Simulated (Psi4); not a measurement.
Frequency calculation, with input and output: CH₃AlF₂

System: CH₃AlF₂, SMILES [CH3][Al]([F])[F].
Method: TPSS/3-21G, RKS (Psi4 1.11).

The geometry was optimised with TPSS/3-21G.

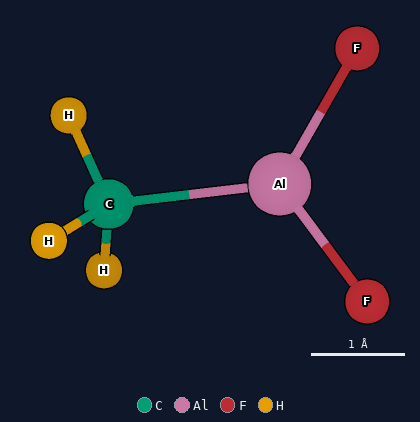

Figure 1. The structure as given in the input (ball-and-stick view, seen at a tilt). Sticks mark near contacts. Bond lengths as drawn: Al–C 1.95 Å, Al–F 1.68 Å and C–H 1.10 Å.

Input (run_ase.py)
```python
import numpy as np
from ase.calculators.psi4 import Psi4
from ase import Atoms
from ase.vibrations import Vibrations

mol = Atoms(['C', 'Al', 'F', 'F', 'H', 'H', 'H'], positions=[
    [-0.267623, 0.879408, -0.251242],
    [0.284936, -0.929470, 0.238316],
    [1.522277, -1.263781, 1.323576],
    [-0.409019, -2.334335, -0.365890],
    [-1.096670, 0.871477, -0.974547],
    [-0.596896, 1.444023, 0.635685],
    [0.568799, 1.438381, -0.700484],
])
calc = Psi4(atoms=mol, method='tpss', basis='3-21G', memory='1600MB', num_threads=1, charge=0, multiplicity=1, label='psi4-calc')
mol.calc = calc

vib = Vibrations(mol, delta=0.01)
vib.run()
vib.summary()
```

Machine: 1 thread of Intel Xeon (Granite Rapids), 32 GiB of memory available, shared host.

Launched with:
```bash
python run_ase.py
```

Log
```
gradient() will perform analytic gradient computation.

   => Loading Basis Set <=

    Name: 3-21G
    Role: ORBITAL
    Keyword: BASIS

         ---------------------------------------------------------
                                   SCF
                              RKS Reference
                        1 Threads,   1525 MiB Core
         ---------------------------------------------------------

  ==> Geometry <==

    Molecular point group: c1
    Full point group: C1

    Geometry (in Angstrom), charge = 0, multiplicity = 1:

       Center              X                  Y                   Z               Mass
    ------------   -----------------  -----------------  -----------------  -----------------
         C           -0.573779680527     1.868145978952    -0.508390305055    12.000000000000
         AL          -0.021220680527     0.059267978952    -0.018832305055    26.981538530000
         F            1.216120319473    -0.275043021048     1.066427694945    18.998403162730
         F           -0.715175680527    -1.345597021048    -0.623038305055    18.998403162730
         H           -1.402826680527     1.860214978952    -1.231695305055     1.007825032230
         H           -0.903052680527     2.432760978952     0.378536694945     1.007825032230
         H            0.262642319473     2.427118978952    -0.947632305055     1.007825032230

  Running in c1 symmetry.

  Rotational constants: A =      0.22007  B =      0.17291  C =      0.09861 [cm^-1]
  Rotational constants: A =   6597.59454  B =   5183.73074  C =   2956.26639 [MHz]
  Nuclear repulsion =  153.412525536713957

  Charge       = 0
  Multiplicity = 1
  Electrons    = 40
  Nalpha       = 20
  Nbeta        = 20

  ==> Algorithm <==

  SCF Algorithm Type is DF.
  DIIS enabled.
  MOM disabled.
  Fractional occupation disabled.
  Guess Type is SAD.
  Energy threshold   = 1.00e-08
  Density threshold  = 1.00e-08
  Integral threshold = 1.00e-12

  ==> Primary Basis <==

  Basis Set: 3-21G
    Blend: 3-21G
    Number of shells: 28
    Number of basis functions: 46
    Number of Cartesian functions: 46
    Spherical Harmonics?: false
    Max angular momentum: 1

  ==> DFT Potential <==

   => LibXC <=

    Version 7.1.2

   => Composite Functional: TPSS <=

    TPSS Meta-GGA XC Functional

    Deriv               =              1
    GGA                 =           TRUE
    Meta                =           TRUE

    Exchange Hybrid     =          FALSE
    MP2 Hybrid          =          FALSE

   => Exchange Functionals <=

    1.0000   XC_MGGA_X_TPSS

   => Correlation Functionals <=

    1.0000   XC_MGGA_C_TPSS

   => LibXC Density Thresholds  <==

    XC_MGGA_C_TPSS:  1.00E-15
    XC_MGGA_X_TPSS:  1.00E-15

   => Molecular Quadrature <=

    Radial Scheme          =       TREUTLER
    Pruning Scheme         =           NONE
    Nuclear Scheme         =       TREUTLER

    Blocking Scheme        =         OCTREE
    BS radius alpha        =              1
    Pruning alpha          =              1
    Radial Points          =             75
    Spherical Points       =            302
    Total Points           =         152231
    Total Blocks           =           1189
    Max Points             =            256
    Max Functions          =             44
    Weights Tolerance      =       1.00E-15

   => Loading Basis Set <=

    Name: (3-21G AUX)
    Role: JKFIT
    Keyword: DF_BASIS_SCF

  ==> Integral Setup <==

  DFHelper Memory: AOs need 0.010 GiB; user supplied 0.757 GiB.
  SCF_SUBTYPE=INCORE selected. In-core MEM_DF algorithm will be used.
  Using in-core AOs.

  ==> MemDFJK: Density-Fitted J/K Matrices <==

    J tasked:                   Yes
    K tasked:                    No
    wK tasked:                   No
    Memory [MiB]:               774
    Algorithm:                 Core
    Schwarz Cutoff:           1E-12
    Mask sparsity (%):       3.9698
    Fitting Condition:        1E-10

   => Auxiliary Basis Set <=

  Basis Set: (3-21G AUX)
    Blend: DEF2-UNIVERSAL-JKFIT
    Number of shells: 131
    Number of basis functions: 490
    Number of Cartesian functions: 490
    Spherical Harmonics?: false
    Max angular momentum: 4

  Cached 100.0% of DFT collocation blocks in 0.361 [GiB].

  Minimum eigenvalue in the overlap matrix is 3.3599544336E-02.
  Reciprocal condition number of the overlap matrix is 7.7937895741E-03.
    Using symmetric orthogonalization.

  ==> Pre-Iterations <==

  SCF Guess: Superposition of Atomic Densities via on-the-fly atomic UHF (no occupation information).

   -------------------------
    Irrep   Nso     Nmo
   -------------------------
     A         46      46
   -------------------------
    Total      46      46
   -------------------------

  ==> Iterations <==

                           Total Energy        Delta E     RMS |[F,P]|

   @DF-RKS iter SAD:  -478.71806524373443   -4.78718e+02   0.00000e+00
   @DF-RKS iter   1:  -479.28939847408230   -5.71333e-01   1.81868e-02 ADIIS/DIIS
   @DF-RKS iter   2:  -478.93022321249032    3.59175e-01   2.63005e-02 ADIIS/DIIS
   @DF-RKS iter   3:  -479.56646287652006   -6.36240e-01   3.26142e-03 ADIIS/DIIS
   @DF-RKS iter   4:  -479.57349541979795   -7.03254e-03   1.65546e-03 ADIIS/DIIS
   @DF-RKS iter   5:  -479.57633772490226   -2.84231e-03   1.06947e-04 ADIIS/DIIS
   @DF-RKS iter   6:  -479.57635353569879   -1.58108e-05   1.91147e-05 DIIS
   @DF-RKS iter   7:  -479.57635383934377   -3.03645e-07   2.20723e-06 DIIS
   @DF-RKS iter   8:  -479.57635384029743   -9.53662e-10   2.31864e-06 DIIS
   @DF-RKS iter   9:  -479.57635384410128   -3.80385e-09   8.40262e-08 DIIS
   @DF-RKS iter  10:  -479.57635384410764   -6.36646e-12   1.05526e-08 DIIS
   @DF-RKS iter  11:  -479.57635384410798   -3.41061e-13   7.73587e-10 DIIS
  Energy and wave function converged.

  ==> Post-Iterations <==

   Electrons on quadrature grid:
      Ntotal   =   39.9998638358 ; deviation = -1.362e-04

    Orbital Energies [Eh]
    ---------------------

    Doubly Occupied:

       1A    -55.271730     2A    -24.246033     3A    -24.245797
       4A     -9.941721     5A     -3.995957     6A     -2.563839
       7A     -2.559339     8A     -2.557314     9A     -1.048512
      10A     -1.039219    11A     -0.649044    12A     -0.391465
      13A     -0.377480    14A     -0.376062    15A     -0.343772
      16A     -0.330303    17A     -0.323629    18A     -0.296008
      19A     -0.294721    20A     -0.283581

    Virtual:

      21A     -0.026995    22A     -0.025967    23A      0.066575
      24A      0.087161    25A      0.135343    26A      0.144311
      27A      0.191018    28A      0.228044    29A      0.272778
      30A      0.336481    31A      0.351860    32A      0.716450
      33A      0.766823    34A      0.780942    35A      1.023056
      36A      1.028490    37A      1.053239    38A      1.631526
      39A      1.767799    40A      1.818847    41A      1.869005
      42A      1.950586    43A      1.973217    44A      2.043211
      45A      3.215438    46A      3.286598

    Final Occupation by Irrep:
              A
    DOCC [    20 ]
    NA   [    20 ]
    NB   [    20 ]

  @DF-RKS Final Energy:  -479.57635384410798

   => Energetics <=

    Nuclear Repulsion Energy =            153.4125255367139573
    One-Electron Energy =                -972.1801549565610685
    Two-Electron Energy =                 385.3746256043799576
    DFT Exchange-Correlation Energy =     -46.1833500286407812
    Empirical Dispersion Energy =           0.0000000000000000
    VV10 Nonlocal Energy =                  0.0000000000000000
    Total Energy =                       -479.5763538441079845

Computation Completed

Properties will be evaluated at   0.000000,   0.000000,   0.000000 [a0]

Properties computed using the SCF density matrix

 Multipole Moments:

 ------------------------------------------------------------------------------------
     Multipole            Electronic (a.u.)      Nuclear  (a.u.)        Total (a.u.)
 ------------------------------------------------------------------------------------

 L = 1.  Multiply by 2.5417464519 to convert [e a0] to [Debye]
 Dipole X            :          2.1082530           -2.3683602           -0.2601071
 Dipole Y            :         -6.9173850            7.7737553            0.8563703
 Dipole Z            :          1.8588359           -2.0889943           -0.2301584
 Magnitude           :                                                    0.9241206

 ------------------------------------------------------------------------------------

	total time  =          5 seconds =       0.08 minutes

         ------------------------------------------------------------
                                   SCF GRAD
         ------------------------------------------------------------

  ==> Geometry <==

    Molecular point group: c1
    Full point group: C1

    Geometry (in Angstrom), charge = 0, multiplicity = 1:

       Center              X                  Y                   Z               Mass
    ------------   -----------------  -----------------  -----------------  -----------------
         C           -0.573779680527     1.868145978952    -0.508390305055    12.000000000000
         AL          -0.021220680527     0.059267978952    -0.018832305055    26.981538530000
         F            1.216120319473    -0.275043021048     1.066427694945    18.998403162730
         F           -0.715175680527    -1.345597021048    -0.623038305055    18.998403162730
         H           -1.402826680527     1.860214978952    -1.231695305055     1.007825032230
         H           -0.903052680527     2.432760978952     0.378536694945     1.007825032230
         H            0.262642319473     2.427118978952    -0.947632305055     1.007825032230

  Nuclear repulsion =  153.412525536713957

  ==> Basis Set <==

  Basis Set: 3-21G
    Blend: 3-21G
    Number of shells: 28
    Number of basis functions: 46
    Number of Cartesian functions: 46
    Spherical Harmonics?: false
    Max angular momentum: 1

  ==> DFJKGrad: Density-Fitted SCF Gradients <==

    Gradient:                    1
    J tasked:                  Yes
    K tasked:                   No
    wK tasked:                  No
    Integrals threads:           1
    Memory [MiB]:             1144
    Schwarz Cutoff:          1E-12
    Fitting Condition:       1E-10

   => Auxiliary Basis Set <=

  Basis Set: (3-21G AUX)
    Blend: DEF2-UNIVERSAL-JKFIT
    Number of shells: 131
    Number of basis functions: 490
    Number of Cartesian functions: 490
    Spherical Harmonics?: false
    Max angular momentum: 4

  ==> DFT Potential <==

   => LibXC <=

    Version 7.1.2

   => Composite Functional: TPSS <=

    TPSS Meta-GGA XC Functional

    Deriv               =              1
    GGA                 =           TRUE
    Meta                =           TRUE

    Exchange Hybrid     =          FALSE
    MP2 Hybrid          =          FALSE

   => Exchange Functionals <=

    1.0000   XC_MGGA_X_TPSS

   => Correlation Functionals <=

    1.0000   XC_MGGA_C_TPSS

   => LibXC Density Thresholds  <==

    XC_MGGA_C_TPSS:  1.00E-15
    XC_MGGA_X_TPSS:  1.00E-15

   => Molecular Quadrature <=

    Radial Scheme          =       TREUTLER
    Pruning Scheme         =           NONE
    Nuclear Scheme         =       TREUTLER

    Blocking Scheme        =         OCTREE
    BS radius alpha        =              1
    Pruning alpha          =              1
    Radial Points          =             75
    Spherical Points       =            302
    Total Points           =         152231
    Total Blocks           =           1189
    Max Points             =            256
    Max Functions          =             44
    Weights Tolerance      =       1.00E-15

  -Total Gradient:
     Atom            X                  Y                   Z
    ------   -----------------  -----------------  -----------------
       1        0.001589063379     0.000863093526    -0.001604071383
       2       -0.000026437430     0.000321437136    -0.000149268459
       3        0.000239457083     0.000107038941     0.000225476071
       4       -0.000122173156    -0.000288922762    -0.000099838308
       5       -0.000166147901    -0.000115245663     0.000331140581
       6        0.000471494158     0.000155471833    -0.000474392595
       7       -0.001908704527    -0.001251917668     0.001845372869

	total time  =          0 seconds =       0.00 minutes
```

Standard output
```
---------------------
  #    meV     cm^-1
---------------------
  0    7.9i     63.4i
  1    2.4i     19.4i
  2    2.2i     17.4i
  3    1.1i      8.7i
  4    0.9i      7.4i
  5    0.1i      0.8i
  6    1.6      12.7
  7   29.0     233.9
  8   29.6     238.8
  9   34.5     278.5
 10   74.8     603.2
 11   93.4     753.7
 12   95.1     766.7
 13  106.8     861.4
 14  116.5     939.8
 15  164.6    1327.5
 16  189.0    1524.4
 17  189.2    1525.8
 18  373.1    3009.0
 19  381.2    3074.4
 20  383.0    3089.3
---------------------
Zero-point energy: 1.131 eV
```

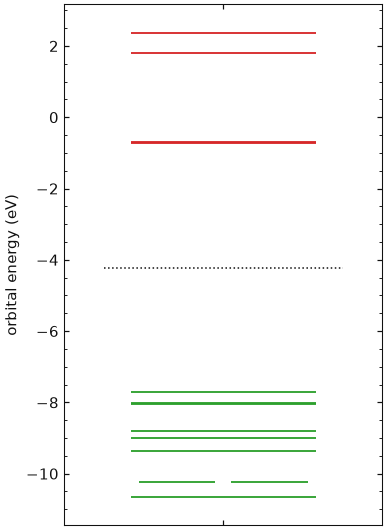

Figure 2. Orbital energies near the frontier; the dotted line parts filled from empty levels, and levels within 0.02 eV of each other stand side by side. Highest filled −7.72 eV, lowest empty −0.74 eV, 6.98 eV apart.

Key numbers

```json
{"quantity": "outcome", "value": "converged"}
{"quantity": "total energy", "value": "−479.576372 hartree"}
{"quantity": "basis functions", "value": "46"}
{"quantity": "HOMO", "value": "−7.72 eV"}
{"quantity": "LUMO", "value": "−0.74 eV"}
{"quantity": "dipole moment", "value": "2.35 D"}
{"quantity": "wall time", "value": "4 min"}
{"quantity": "peak memory", "value": "1.4 GiB"}
```
